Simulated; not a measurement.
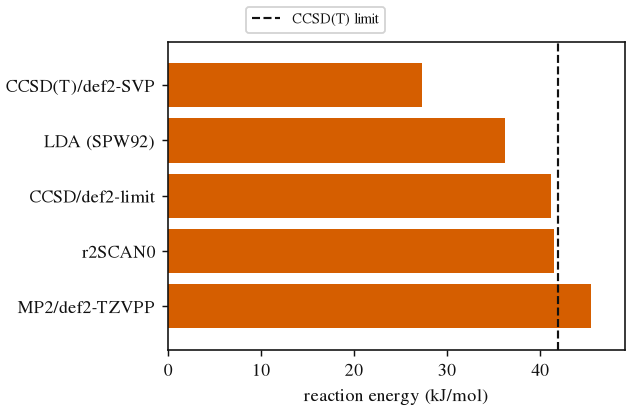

Electronic reaction energy of CH₅BS (BCS) + CH₂F₂O (OC(F)F) → C₂H₅BF₂O (BCOC(F)F) + H₂S (S) (SMILES in brackets) at several levels (functionals in def2-TZVPP unless a basis is named), isolated molecules at PBE0-D4 triple-zeta geometries, minima by their frequencies, no zero-point or thermal terms. The line is frozen-core CCSD(T) at the basis limit (MP2 extrapolated from triple and quadruple zeta, plus CCSD(T) less MP2 in a smaller set). The distance of CCSD(T)/def2-SVP and MP2/def2-TZVPP to the limit includes basis error.

### What range do the values span, the line included?

From 27.3 kJ/mol (CCSD(T)/def2-SVP) to 45.6 kJ/mol (MP2/def2-TZVPP).

### Give the values.

| level | kJ/mol | less CCSD(T) limit |
| --- | --- | --- |
| CCSD(T)/def2-SVP | 27.3 | −14.6 |
| LDA (SPW92) | 36.2 | −5.7 |
| CCSD/def2-limit | 41.3 | −0.7 |
| r2SCAN0 | 41.5 | −0.4 |
| MP2/def2-TZVPP | 45.6 | 3.6 |
| CCSD(T) limit | 42.0 | 0.0 |

Note: one conformer of each flexible molecule.
